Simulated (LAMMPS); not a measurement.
# Quenching a melt: 74SiO₂–15ZnO–11Na₂O (mol %) glass

77 atoms are held at 4000 K as a melt and then, over the shaded 74 ps, cooled to 300 K at 50 K/ps at fixed volume, with the pair potential of Pedone and co-workers (2006) in LAMMPS; after 10 ps more at zero pressure the cell has 2.74 g/cm³. Dots are single snapshots, and so few atoms make the temperature jump about.

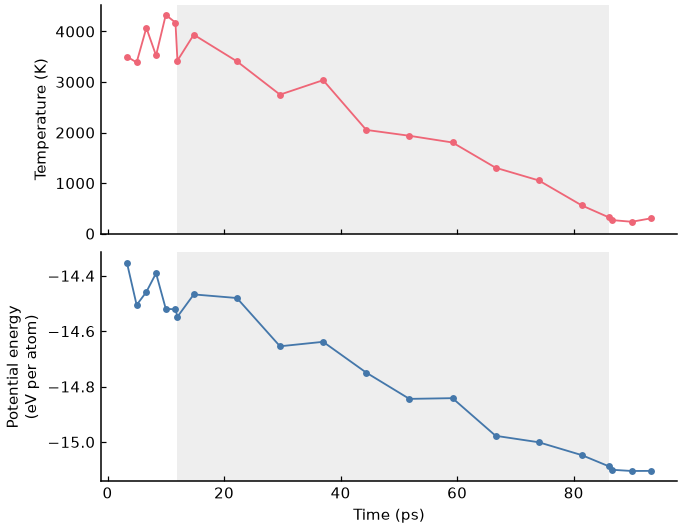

From the melt to the end the potential energy falls by 0.61 eV per atom. Atoms that swing about fixed places lose 3/2 k_B of it for each kelvin, 0.46 eV from the mean 3818 K of the melt to 270 K; the other 0.15 eV goes with the change of structure, and with the wider swings of a melt. 50 K/ps is 5 × 10¹³ K/s, far faster than bulk samples can be quenched.

Values given without a source come from calculations.

Run time: 17 s on 1 thread of Intel Xeon Platinum 8488C (Sapphire Rapids), shared host (LAMMPS, preparing the cell, Na6Zn4Si20O47, 77 atoms).
